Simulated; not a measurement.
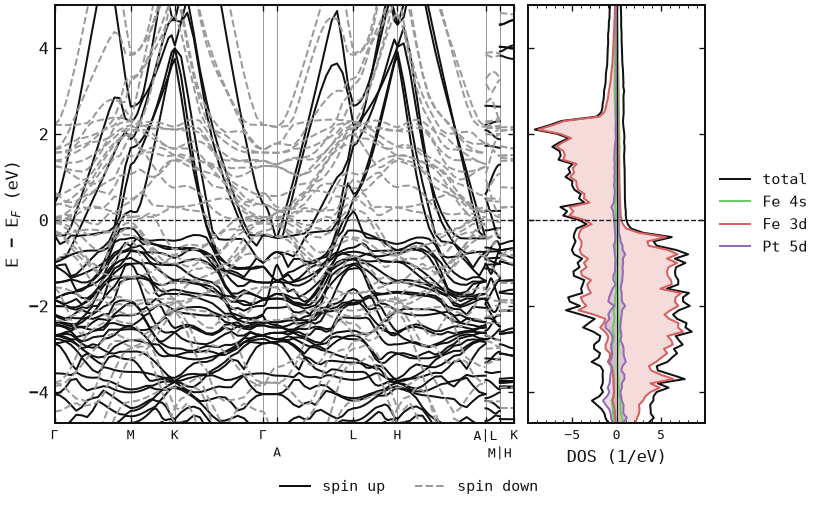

Band structure and density of states of Fe5Pt, space group P-3m1 (No. 164), 6 atoms in the cell. DFT PBE, scalar-relativistic, plane waves, PAW, spin-polarised, 18×18×4 k mesh, 420 eV cutoff, Gaussian smearing of 0.1 eV. Energies are counted from the Fermi level. The partial curves are projected on Löwdin-orthogonalised atomic shells. Spin-down states are drawn negative.

A metal: bands cross the Fermi level along this path. Bands cross the Fermi level on Γ–M, M–K, K–Γ, Γ–A, A–L, L–H, H–A and L–M, and not on H–K. The density of states at the Fermi level is about 6 per eV and cell (mean within 0.25 eV), or 0.99 per atom. By projected weight, the states within 0.3 eV of the Fermi level are Fe 3d (85 %).

The structure is an invented one, so it need not be a known or stable phase. Spin-orbit coupling is left out, which matters for Pt.

The run behind this (6 atoms in its input, 2 SCF iterations) needed 22 s (wall time) on 4 threads of AMD EPYC 9B45 (Zen 5), with a peak memory of 1.2 GiB. The host was shared with other jobs. The program was a development build.
